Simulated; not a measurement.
```yaml
crystal:
  lattice:
    - [4.07013, 0.00000, 0.00000]
    - [0.00000, 4.07013, 0.00000]
    - [0.00000, 0.00000, 3.46531]
  atoms:
    - { symbol: Pa, position: [0.00000, 0.00000, 0.00000] }
    - { symbol: Pa, position: [0.50000, 0.50000, 0.50000] }
```

Space group I4/mmm; a generated structure, not necessarily the stable one; built by placing these elements on a known structure type; computed pressure about −11 GPa in this cell; computed without spin polarisation.

The calculation used DFT PBE, scalar-relativistic, plane waves, PAW.

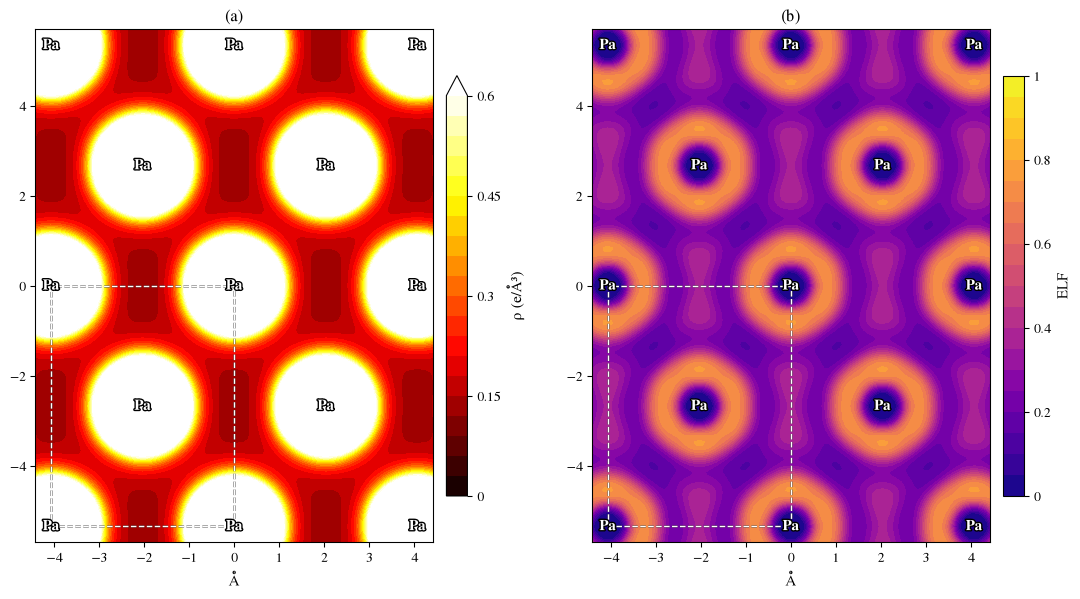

Pa. (a) valence charge density (pseudo); (b) ELF on the (011) plane of the conventional cell.

Core electrons are frozen (PAW), and the valence fields are smoothed inside the atomic spheres.

**What do the fields say about this system?**

The plane passes through Pa nuclei.
Pa–Pa (3.36 Å): ρ at the midpoint is about 0.19 e/Å³; the ELF is about 0.15 at the midpoint; no shared electron pair shows on this line.
Between the atoms the lowest density in this plane is 0.13 e/Å³.
The features right at Pa lie inside the PAW spheres, where the map follows smoothed inner orbitals and isn't to be read closely.

Time and hardware: the PBE single point behind this needed 6.5 s on 2 threads of Arm Neoverse V2, with a peak memory of 0.53 GiB. The command was `dft run input.yaml --threads 2 --pin off --max-ram 5120MiB --backend cpu --events-out ev --progress --plain --runs-dir out`. The host was shared, so the time is rough. The program was a development build.
